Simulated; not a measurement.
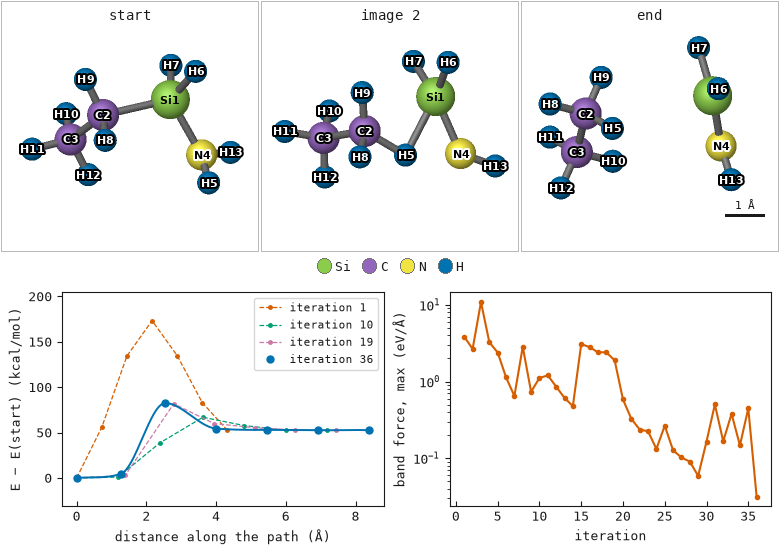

A search for the minimum-energy path of C2H9NSi by the nudged elastic band. Images are numbered from 0 (start) to 6 (end). The plot follows the band through its iterations. Style: ball-and-stick. Shown at a tilt.

Method: RKS PBE0-D4/def2-SVP. Run with 5 movable images; climbing image.

> How did the profile develop, and is the result final?

The run is converged, with reservations. The band converged in 36 iterations. The largest component of the band force went from 3.8 to 0.032 eV/Å. The climbing image converged on the top of the path. The largest force component is 0.29 eV/Å at the start and 0.41 eV/Å at the end; unless such forces sit on atoms held in place, that end is no minimum, and the barrier measured from it can be far off. The first iteration put the highest image at 173.3 kcal/mol. The highest point, image 2, lies 82.5 kcal/mol above the start and 29.9 kcal/mol above the end; the end is at +52.6 kcal/mol relative to the start.

Cost: 3.9 min on 4 threads of Arm Neoverse V2, on a shared host.
